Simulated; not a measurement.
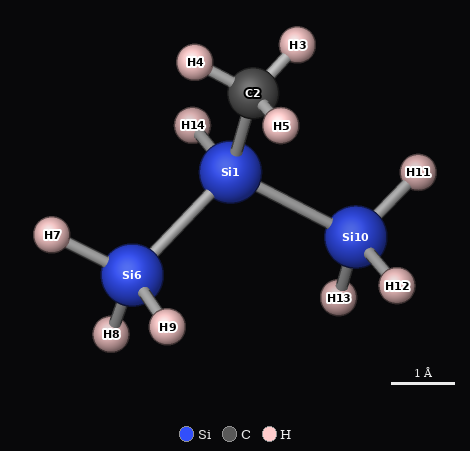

*The starting structure (ball-and-stick view, seen at a tilt; atoms are numbered from 1 in the order of the input).*

CH10Si3: molecular dynamics (part 1 of 2)

CH10Si3, computed with RKS PBE/6-31G.

It belongs to a series of runs on one base structure; here: dynamics from the start. Figures and captions count atoms from 1; the log counts them from 0 in places.

## Input file
```yaml
crystal:
  periodic: [false, false, false]
  atoms:
    - { symbol: Si, position_ang: [0.01209, -0.004075, -0.029773] }
    - { symbol: C, position_ang: [-0.130601, -0.23907, 1.886956] }
    - { symbol: H, position_ang: [-1.190093, -0.302598, 2.185106] }
    - { symbol: H, position_ang: [0.37784, -1.167494, 2.195412] }
    - { symbol: H, position_ang: [0.333995, 0.609391, 2.415173] }
    - { symbol: Si, position_ang: [2.287264, 0.073565, -0.71161] }
    - { symbol: H, position_ang: [3.030537, -1.174472, -0.273816] }
    - { symbol: H, position_ang: [2.40312, 0.185721, -2.218784] }
    - { symbol: H, position_ang: [2.990918, 1.269934, -0.099995] }
    - { symbol: Si, position_ang: [-1.127039, 1.95905, -0.733808] }
    - { symbol: H, position_ang: [-2.594275, 1.906735, -0.349514] }
    - { symbol: H, position_ang: [-0.522457, 3.191063, -0.086802] }
    - { symbol: H, position_ang: [-1.040436, 2.133334, -2.237623] }
    - { symbol: H, position_ang: [-0.637563, -1.192484, -0.723821] }
basis:
  gaussian: { orbitals: "6-31G" }
hamiltonian:
  xc: pbe
md:
  timestep: 0.5
  n_steps: 150
  ensemble: nve
  temperature: 300.0
  initial_velocities: maxwell_boltzmann
  seed: 767243
```

Hardware: 1 thread of Intel Xeon (Sapphire Rapids), 32 GiB of memory available, shared host.

Launch command:
```bash
dft run input.yaml --threads 1 --pin off --max-ram 2048MiB --backend cpu --events-out ev --progress --plain --runs-dir out
```

## What the program printed
```
Engine: dft, x86_64-unknown-linux-gnu
Functional definition: PBE
  parameter kappa = 0.804
  parameter beta = 0.06672455060314922
  exchange = pbe_x(kappa = kappa, mu = beta*pi^2/3)
  correlation = pbe_c(beta = beta)
917 factors; integrals over basis functions are off by at most 1.8e-4 eV
mean field evaluation 1: about -24809.5343 eV, gradient 4.6e1 eV
mean field evaluation 2: about -24802.0389 eV, gradient 6.4e1 eV
mean field evaluation 4: about -24814.9758 eV, gradient 2.0e0 eV
mean field evaluation 8: about -24814.9855 eV, gradient 1.7e-2 eV
mean field -24814.98554848 eV, -911.9338987054 hartree, gradient 5.7e-5 eV, S^2 0.000000; 0 other end points of the search recorded, 0 dependent functions left out
the calculation of the forces begins
reference -24814.98559091 eV, -911.9339002646 hartree; 29, 29 occupied and 39, 39 virtual orbitals, 917 factors
md step     0: t =     0.00 fs  T =   300.0 K  F+E_penalty+E_count = -24814.98554848 eV  E_kin = 0.465336 eV  conserved = -24814.52021249 eV  (22 SCF iters)
these checks for a lower state are left out or cut short: starts, cluster_reference, orbital_swaps, neighbouring_geometries, increment
917 factors; integrals over basis functions are off by at most 1.8e-4 eV
mean field evaluation 16: about -24814.9869 eV, gradient 1.5e-3 eV
mean field -24814.97815429 eV, -911.9336269740 hartree, gradient 6.6e-5 eV, S^2 0.000000; 0 other end points of the search recorded, 0 dependent functions left out
the calculation of the forces begins
reference -24814.97819674 eV, -911.9336285340 hartree; 29, 29 occupied and 39, 39 virtual orbitals, 917 factors
md step     1: t =     0.50 fs  T =   295.3 K  F+E_penalty+E_count = -24814.97815429 eV  E_kin = 0.458032 eV  conserved = -24814.52012192 eV  (22 SCF iters)
[... from here on the SCF iterations and repeated set-up lines of each step are left out, up to the last step ...]
md step     2: t =     1.00 fs  T =   282.1 K  F+E_penalty+E_count = -24814.95749107 eV  E_kin = 0.437563 eV  conserved = -24814.51992847 eV  (22 SCF iters)
md step     3: t =     1.50 fs  T =   262.3 K  F+E_penalty+E_count = -24814.92651256 eV  E_kin = 0.406847 eV  conserved = -24814.51966543 eV  (23 SCF iters)
md step     4: t =     2.00 fs  T =   238.5 K  F+E_penalty+E_count = -24814.88928757 eV  E_kin = 0.369913 eV  conserved = -24814.51937440 eV  (23 SCF iters)
md step     5: t =     2.50 fs  T =   213.6 K  F+E_penalty+E_count = -24814.85034855 eV  E_kin = 0.331249 eV  conserved = -24814.51909928 eV  (24 SCF iters)
md step     6: t =     3.00 fs  T =   190.3 K  F+E_penalty+E_count = -24814.81401040 eV  E_kin = 0.295133 eV  conserved = -24814.51887695 eV  (20 SCF iters)
md step     7: t =     3.50 fs  T =   170.9 K  F+E_penalty+E_count = -24814.78377415 eV  E_kin = 0.265040 eV  conserved = -24814.51873433 eV  (21 SCF iters)
md step     8: t =     4.00 fs  T =   156.8 K  F+E_penalty+E_count = -24814.76190068 eV  E_kin = 0.243218 eV  conserved = -24814.51868279 eV  (19 SCF iters)
md step     9: t =     4.50 fs  T =   148.6 K  F+E_penalty+E_count = -24814.74922317 eV  E_kin = 0.230505 eV  conserved = -24814.51871841 eV  (19 SCF iters)
md step    10: t =     5.00 fs  T =   145.9 K  F+E_penalty+E_count = -24814.74520040 eV  E_kin = 0.226375 eV  conserved = -24814.51882491 eV  (21 SCF iters)
md step    11: t =     5.50 fs  T =   147.8 K  F+E_penalty+E_count = -24814.74816340 eV  E_kin = 0.229184 eV  conserved = -24814.51897958 eV  (20 SCF iters)
md step    12: t =     6.00 fs  T =   152.5 K  F+E_penalty+E_count = -24814.75567192 eV  E_kin = 0.236513 eV  conserved = -24814.51915855 eV  (22 SCF iters)
md step    13: t =     6.50 fs  T =   158.3 K  F+E_penalty+E_count = -24814.76489868 eV  E_kin = 0.245559 eV  conserved = -24814.51933927 eV  (22 SCF iters)
md step    14: t =     7.00 fs  T =   163.4 K  F+E_penalty+E_count = -24814.77299195 eV  E_kin = 0.253488 eV  conserved = -24814.51950354 eV  (23 SCF iters)
md step    15: t =     7.50 fs  T =   166.2 K  F+E_penalty+E_count = -24814.77739127 eV  E_kin = 0.257758 eV  conserved = -24814.51963300 eV  (22 SCF iters)
md step    16: t =     8.00 fs  T =   165.3 K  F+E_penalty+E_count = -24814.77611848 eV  E_kin = 0.256407 eV  conserved = -24814.51971106 eV  (22 SCF iters)
md step    17: t =     8.50 fs  T =   160.1 K  F+E_penalty+E_count = -24814.76804615 eV  E_kin = 0.248324 eV  conserved = -24814.51972186 eV  (22 SCF iters)
md step    18: t =     9.00 fs  T =   150.5 K  F+E_penalty+E_count = -24814.75314092 eV  E_kin = 0.233488 eV  conserved = -24814.51965306 eV  (22 SCF iters)
md step    19: t =     9.50 fs  T =   137.4 K  F+E_penalty+E_count = -24814.73263675 eV  E_kin = 0.213134 eV  conserved = -24814.51950274 eV  (22 SCF iters)
md step    20: t =    10.00 fs  T =   122.3 K  F+E_penalty+E_count = -24814.70905354 eV  E_kin = 0.189771 eV  conserved = -24814.51928292 eV  (24 SCF iters)
md step    21: t =    10.50 fs  T =   107.6 K  F+E_penalty+E_count = -24814.68597984 eV  E_kin = 0.166955 eV  conserved = -24814.51902440 eV  (22 SCF iters)
md step    22: t =    11.00 fs  T =    95.9 K  F+E_penalty+E_count = -24814.66756470 eV  E_kin = 0.148788 eV  conserved = -24814.51877627 eV  (20 SCF iters)
md step    23: t =    11.50 fs  T =    89.7 K  F+E_penalty+E_count = -24814.65775060 eV  E_kin = 0.139156 eV  conserved = -24814.51859444 eV  (19 SCF iters)
md step    24: t =    12.00 fs  T =    90.8 K  F+E_penalty+E_count = -24814.65940471 eV  E_kin = 0.140878 eV  conserved = -24814.51852711 eV  (19 SCF iters)
md step    25: t =    12.50 fs  T =    99.9 K  F+E_penalty+E_count = -24814.67358026 eV  E_kin = 0.154982 eV  conserved = -24814.51859802 eV  (19 SCF iters)
md step    26: t =    13.00 fs  T =   116.3 K  F+E_penalty+E_count = -24814.69915078 eV  E_kin = 0.180351 eV  conserved = -24814.51879938 eV  (20 SCF iters)
md step    27: t =    13.50 fs  T =   137.9 K  F+E_penalty+E_count = -24814.73294417 eV  E_kin = 0.213853 eV  conserved = -24814.51909073 eV  (20 SCF iters)
md step    28: t =    14.00 fs  T =   161.8 K  F+E_penalty+E_count = -24814.77035820 eV  E_kin = 0.250944 eV  conserved = -24814.51941403 eV  (22 SCF iters)
md step    29: t =    14.50 fs  T =   184.7 K  F+E_penalty+E_count = -24814.80626578 eV  E_kin = 0.286559 eV  conserved = -24814.51970700 eV  (22 SCF iters)
md step    30: t =    15.00 fs  T =   203.8 K  F+E_penalty+E_count = -24814.83597696 eV  E_kin = 0.316057 eV  conserved = -24814.51992020 eV  (23 SCF iters)
md step    31: t =    15.50 fs  T =   216.6 K  F+E_penalty+E_count = -24814.85602851 eV  E_kin = 0.336006 eV  conserved = -24814.52002281 eV  (23 SCF iters)
md step    32: t =    16.00 fs  T =   222.2 K  F+E_penalty+E_count = -24814.86467829 eV  E_kin = 0.344671 eV  conserved = -24814.52000711 eV  (22 SCF iters)
md step    33: t =    16.50 fs  T =   220.6 K  F+E_penalty+E_count = -24814.86205473 eV  E_kin = 0.342171 eV  conserved = -24814.51988374 eV  (23 SCF iters)
md step    34: t =    17.00 fs  T =   213.0 K  F+E_penalty+E_count = -24814.84999716 eV  E_kin = 0.330318 eV  conserved = -24814.51967960 eV  (22 SCF iters)
md step    35: t =    17.50 fs  T =   201.3 K  F+E_penalty+E_count = -24814.83164148 eV  E_kin = 0.312210 eV  conserved = -24814.51943182 eV  (22 SCF iters)
md step    36: t =    18.00 fs  T =   188.0 K  F+E_penalty+E_count = -24814.81083534 eV  E_kin = 0.291654 eV  conserved = -24814.51918174 eV  (23 SCF iters)
md step    37: t =    18.50 fs  T =   175.7 K  F+E_penalty+E_count = -24814.79147832 eV  E_kin = 0.272508 eV  conserved = -24814.51897054 eV  (23 SCF iters)
md step    38: t =    19.00 fs  T =   166.4 K  F+E_penalty+E_count = -24814.77688506 eV  E_kin = 0.258056 eV  conserved = -24814.51882901 eV  (21 SCF iters)
md step    39: t =    19.50 fs  T =   161.5 K  F+E_penalty+E_count = -24814.76928881 eV  E_kin = 0.250514 eV  conserved = -24814.51877460 eV  (19 SCF iters)
md step    40: t =    20.00 fs  T =   161.7 K  F+E_penalty+E_count = -24814.76955915 eV  E_kin = 0.250751 eV  conserved = -24814.51880829 eV  (19 SCF iters)
md step    41: t =    20.50 fs  T =   166.5 K  F+E_penalty+E_count = -24814.77717330 eV  E_kin = 0.258256 eV  conserved = -24814.51891728 eV  (20 SCF iters)
md step    42: t =    21.00 fs  T =   174.9 K  F+E_penalty+E_count = -24814.79041187 eV  E_kin = 0.271333 eV  conserved = -24814.51907901 eV  (20 SCF iters)
md step    43: t =    21.50 fs  T =   185.3 K  F+E_penalty+E_count = -24814.80670831 eV  E_kin = 0.287441 eV  conserved = -24814.51926749 eV  (23 SCF iters)
md step    44: t =    22.00 fs  T =   195.7 K  F+E_penalty+E_count = -24814.82305948 eV  E_kin = 0.303601 eV  conserved = -24814.51945881 eV  (22 SCF iters)
md step    45: t =    22.50 fs  T =   204.2 K  F+E_penalty+E_count = -24814.83641800 eV  E_kin = 0.316786 eV  conserved = -24814.51963206 eV  (23 SCF iters)
md step    46: t =    23.00 fs  T =   209.0 K  F+E_penalty+E_count = -24814.84403202 eV  E_kin = 0.324260 eV  conserved = -24814.51977166 eV  (22 SCF iters)
md step    47: t =    23.50 fs  T =   208.8 K  F+E_penalty+E_count = -24814.84371977 eV  E_kin = 0.323858 eV  conserved = -24814.51986201 eV  (22 SCF iters)
md step    48: t =    24.00 fs  T =   202.6 K  F+E_penalty+E_count = -24814.83411352 eV  E_kin = 0.314223 eV  conserved = -24814.51989079 eV  (22 SCF iters)
md step    49: t =    24.50 fs  T =   190.2 K  F+E_penalty+E_count = -24814.81487152 eV  E_kin = 0.295027 eV  conserved = -24814.51984428 eV  (22 SCF iters)
md step    50: t =    25.00 fs  T =   172.2 K  F+E_penalty+E_count = -24814.78686668 eV  E_kin = 0.267150 eV  conserved = -24814.51971627 eV  (22 SCF iters)
md step    51: t =    25.50 fs  T =   150.1 K  F+E_penalty+E_count = -24814.75227861 eV  E_kin = 0.232770 eV  conserved = -24814.51950902 eV  (22 SCF iters)
md step    52: t =    26.00 fs  T =   125.9 K  F+E_penalty+E_count = -24814.71452175 eV  E_kin = 0.195280 eV  conserved = -24814.51924195 eV  (22 SCF iters)
md step    53: t =    26.50 fs  T =   102.5 K  F+E_penalty+E_count = -24814.67791616 eV  E_kin = 0.158963 eV  conserved = -24814.51895332 eV  (22 SCF iters)
md step    54: t =    27.00 fs  T =    82.8 K  F+E_penalty+E_count = -24814.64707790 eV  E_kin = 0.128383 eV  conserved = -24814.51869493 eV  (20 SCF iters)
md step    55: t =    27.50 fs  T =    69.4 K  F+E_penalty+E_count = -24814.62610598 eV  E_kin = 0.107585 eV  conserved = -24814.51852100 eV  (20 SCF iters)
md step    56: t =    28.00 fs  T =    64.0 K  F+E_penalty+E_count = -24814.61774698 eV  E_kin = 0.099275 eV  conserved = -24814.51847154 eV  (19 SCF iters)
md step    57: t =    28.50 fs  T =    67.2 K  F+E_penalty+E_count = -24814.62278002 eV  E_kin = 0.104220 eV  conserved = -24814.51855994 eV  (20 SCF iters)
md step    58: t =    29.00 fs  T =    78.0 K  F+E_penalty+E_count = -24814.63981645 eV  E_kin = 0.121050 eV  conserved = -24814.51876669 eV  (20 SCF iters)
md step    59: t =    29.50 fs  T =    94.5 K  F+E_penalty+E_count = -24814.66559108 eV  E_kin = 0.146543 eV  conserved = -24814.51904840 eV  (21 SCF iters)
md step    60: t =    30.00 fs  T =   113.7 K  F+E_penalty+E_count = -24814.69564556 eV  E_kin = 0.176298 eV  conserved = -24814.51934773 eV  (22 SCF iters)
md step    61: t =    30.50 fs  T =   132.6 K  F+E_penalty+E_count = -24814.72521474 eV  E_kin = 0.205605 eV  conserved = -24814.51960952 eV  (23 SCF iters)
md step    62: t =    31.00 fs  T =   148.5 K  F+E_penalty+E_count = -24814.75008758 eV  E_kin = 0.230295 eV  conserved = -24814.51979278 eV  (22 SCF iters)
md step    63: t =    31.50 fs  T =   159.5 K  F+E_penalty+E_count = -24814.76726991 eV  E_kin = 0.247396 eV  conserved = -24814.51987419 eV  (23 SCF iters)
md step    64: t =    32.00 fs  T =   164.7 K  F+E_penalty+E_count = -24814.77536793 eV  E_kin = 0.255519 eV  conserved = -24814.51984899 eV  (23 SCF iters)
md step    65: t =    32.50 fs  T =   164.4 K  F+E_penalty+E_count = -24814.77467693 eV  E_kin = 0.254948 eV  conserved = -24814.51972905 eV  (23 SCF iters)
md step    66: t =    33.00 fs  T =   159.5 K  F+E_penalty+E_count = -24814.76700426 eV  E_kin = 0.247465 eV  conserved = -24814.51953920 eV  (23 SCF iters)
md step    67: t =    33.50 fs  T =   152.1 K  F+E_penalty+E_count = -24814.75527741 eV  E_kin = 0.235963 eV  conserved = -24814.51931418 eV  (23 SCF iters)
md step    68: t =    34.00 fs  T =   144.3 K  F+E_penalty+E_count = -24814.74299644 eV  E_kin = 0.223903 eV  conserved = -24814.51909305 eV  (22 SCF iters)
md step    69: t =    34.50 fs  T =   138.4 K  F+E_penalty+E_count = -24814.73361391 eV  E_kin = 0.214700 eV  conserved = -24814.51891414 eV  (20 SCF iters)
md step    70: t =    35.00 fs  T =   136.1 K  F+E_penalty+E_count = -24814.72993757 eV  E_kin = 0.211131 eV  conserved = -24814.51880645 eV  (21 SCF iters)
md step    71: t =    35.50 fs  T =   138.5 K  F+E_penalty+E_count = -24814.73366856 eV  E_kin = 0.214884 eV  conserved = -24814.51878490 eV  (19 SCF iters)
md step    72: t =    36.00 fs  T =   145.9 K  F+E_penalty+E_count = -24814.74515790 eV  E_kin = 0.226310 eV  conserved = -24814.51884823 eV  (20 SCF iters)
md step    73: t =    36.50 fs  T =   157.6 K  F+E_penalty+E_count = -24814.76341654 eV  E_kin = 0.244435 eV  conserved = -24814.51898123 eV  (20 SCF iters)
md step    74: t =    37.00 fs  T =   172.3 K  F+E_penalty+E_count = -24814.78634769 eV  E_kin = 0.267188 eV  conserved = -24814.51915997 eV  (20 SCF iters)
md step    75: t =    37.50 fs  T =   188.1 K  F+E_penalty+E_count = -24814.81112090 eV  E_kin = 0.291763 eV  conserved = -24814.51935799 eV  (22 SCF iters)
md step    76: t =    38.00 fs  T =   203.1 K  F+E_penalty+E_count = -24814.83459127 eV  E_kin = 0.315040 eV  conserved = -24814.51955131 eV  (22 SCF iters)
md step    77: t =    38.50 fs  T =   215.3 K  F+E_penalty+E_count = -24814.85368818 eV  E_kin = 0.333967 eV  conserved = -24814.51972070 eV  (22 SCF iters)
md step    78: t =    39.00 fs  T =   223.0 K  F+E_penalty+E_count = -24814.86573683 eV  E_kin = 0.345886 eV  conserved = -24814.51985063 eV  (23 SCF iters)
md step    79: t =    39.50 fs  T =   224.9 K  F+E_penalty+E_count = -24814.86871616 eV  E_kin = 0.348789 eV  conserved = -24814.51992758 eV  (22 SCF iters)
md step    80: t =    40.00 fs  T =   220.2 K  F+E_penalty+E_count = -24814.86147448 eV  E_kin = 0.341534 eV  conserved = -24814.51994045 eV  (22 SCF iters)
md step    81: t =    40.50 fs  T =   208.9 K  F+E_penalty+E_count = -24814.84391020 eV  E_kin = 0.324031 eV  conserved = -24814.51987926 eV  (22 SCF iters)
md step    82: t =    41.00 fs  T =   191.7 K  F+E_penalty+E_count = -24814.81711019 eV  E_kin = 0.297369 eV  conserved = -24814.51974108 eV  (22 SCF iters)
md step    83: t =    41.50 fs  T =   170.1 K  F+E_penalty+E_count = -24814.78338615 eV  E_kin = 0.263853 eV  conserved = -24814.51953280 eV  (23 SCF iters)
md step    84: t =    42.00 fs  T =   146.3 K  F+E_penalty+E_count = -24814.74614356 eV  E_kin = 0.226868 eV  conserved = -24814.51927527 eV  (22 SCF iters)
md step    85: t =    42.50 fs  T =   122.8 K  F+E_penalty+E_count = -24814.70952365 eV  E_kin = 0.190517 eV  conserved = -24814.51900660 eV  (22 SCF iters)
md step    86: t =    43.00 fs  T =   102.5 K  F+E_penalty+E_count = -24814.67780524 eV  E_kin = 0.159031 eV  conserved = -24814.51877445 eV  (20 SCF iters)
md step    87: t =    43.50 fs  T =    87.7 K  F+E_penalty+E_count = -24814.65465886 eV  E_kin = 0.136032 eV  conserved = -24814.51862663 eV  (24 SCF iters)
md step    88: t =    44.00 fs  T =    79.8 K  F+E_penalty+E_count = -24814.64241475 eV  E_kin = 0.123819 eV  conserved = -24814.51859581 eV  (19 SCF iters)
md step    89: t =    44.50 fs  T =    79.2 K  F+E_penalty+E_count = -24814.64155674 eV  E_kin = 0.122866 eV  conserved = -24814.51869057 eV  (20 SCF iters)
md step    90: t =    45.00 fs  T =    84.9 K  F+E_penalty+E_count = -24814.65059500 eV  E_kin = 0.131704 eV  conserved = -24814.51889104 eV  (20 SCF iters)
md step    91: t =    45.50 fs  T =    94.9 K  F+E_penalty+E_count = -24814.66637081 eV  E_kin = 0.147215 eV  conserved = -24814.51915590 eV  (21 SCF iters)
md step    92: t =    46.00 fs  T =   106.5 K  F+E_penalty+E_count = -24814.68470301 eV  E_kin = 0.165272 eV  conserved = -24814.51943129 eV  (22 SCF iters)
md step    93: t =    46.50 fs  T =   117.0 K  F+E_penalty+E_count = -24814.70121529 eV  E_kin = 0.181549 eV  conserved = -24814.51966635 eV  (22 SCF iters)
md step    94: t =    47.00 fs  T =   124.0 K  F+E_penalty+E_count = -24814.71214353 eV  E_kin = 0.192323 eV  conserved = -24814.51982059 eV  (22 SCF iters)
md step    95: t =    47.50 fs  T =   125.8 K  F+E_penalty+E_count = -24814.71498120 eV  E_kin = 0.195111 eV  conserved = -24814.51987063 eV  (22 SCF iters)
md step    96: t =    48.00 fs  T =   121.9 K  F+E_penalty+E_count = -24814.70886556 eV  E_kin = 0.189055 eV  conserved = -24814.51981010 eV  (23 SCF iters)
md step    97: t =    48.50 fs  T =   112.8 K  F+E_penalty+E_count = -24814.69467686 eV  E_kin = 0.175025 eV  conserved = -24814.51965207 eV  (23 SCF iters)
md step    98: t =    49.00 fs  T =   100.2 K  F+E_penalty+E_count = -24814.67484443 eV  E_kin = 0.155420 eV  conserved = -24814.51942487 eV  (23 SCF iters)
md step    99: t =    49.50 fs  T =    86.2 K  F+E_penalty+E_count = -24814.65290215 eV  E_kin = 0.133734 eV  conserved = -24814.51916841 eV  (24 SCF iters)
md step   100: t =    50.00 fs  T =    73.5 K  F+E_penalty+E_count = -24814.63285958 eV  E_kin = 0.113932 eV  conserved = -24814.51892751 eV  (20 SCF iters)
md step   101: t =    50.50 fs  T =    64.3 K  F+E_penalty+E_count = -24814.61849603 eV  E_kin = 0.099753 eV  conserved = -24814.51874349 eV  (19 SCF iters)
md step   102: t =    51.00 fs  T =    60.6 K  F+E_penalty+E_count = -24814.61270996 eV  E_kin = 0.094065 eV  conserved = -24814.51864523 eV  (20 SCF iters)
md step   103: t =    51.50 fs  T =    63.4 K  F+E_penalty+E_count = -24814.61705623 eV  E_kin = 0.098412 eV  conserved = -24814.51864462 eV  (21 SCF iters)
md step   104: t =    52.00 fs  T =    72.7 K  F+E_penalty+E_count = -24814.63155325 eV  E_kin = 0.112819 eV  conserved = -24814.51873437 eV  (21 SCF iters)
md step   105: t =    52.50 fs  T =    87.6 K  F+E_penalty+E_count = -24814.65477934 eV  E_kin = 0.135885 eV  conserved = -24814.51889460 eV  (20 SCF iters)
md step   106: t =    53.00 fs  T =   106.4 K  F+E_penalty+E_count = -24814.68418833 eV  E_kin = 0.165092 eV  conserved = -24814.51909670 eV  (21 SCF iters)
md step   107: t =    53.50 fs  T =   127.2 K  F+E_penalty+E_count = -24814.71655180 eV  E_kin = 0.197239 eV  conserved = -24814.51931243 eV  (23 SCF iters)
md step   108: t =    54.00 fs  T =   147.6 K  F+E_penalty+E_count = -24814.74841538 eV  E_kin = 0.228899 eV  conserved = -24814.51951634 eV  (23 SCF iters)
md step   109: t =    54.50 fs  T =   165.6 K  F+E_penalty+E_count = -24814.77650879 eV  E_kin = 0.256819 eV  conserved = -24814.51969024 eV  (22 SCF iters)
md step   110: t =    55.00 fs  T =   179.4 K  F+E_penalty+E_count = -24814.79806942 eV  E_kin = 0.278253 eV  conserved = -24814.51981681 eV  (24 SCF iters)
md step   111: t =    55.50 fs  T =   187.7 K  F+E_penalty+E_count = -24814.81110640 eV  E_kin = 0.291221 eV  conserved = -24814.51988541 eV  (23 SCF iters)
md step   112: t =    56.00 fs  T =   190.0 K  F+E_penalty+E_count = -24814.81459478 eV  E_kin = 0.294709 eV  conserved = -24814.51988589 eV  (22 SCF iters)
md step   113: t =    56.50 fs  T =   186.2 K  F+E_penalty+E_count = -24814.80862379 eV  E_kin = 0.288812 eV  conserved = -24814.51981205 eV  (22 SCF iters)
```

The PBE/6-31G dynamics run behind this (14 atoms in its input) took 8.4 min of wall time on one thread of Intel Xeon Platinum 8488C (Sapphire Rapids). The machine was shared, and the program was a development build.
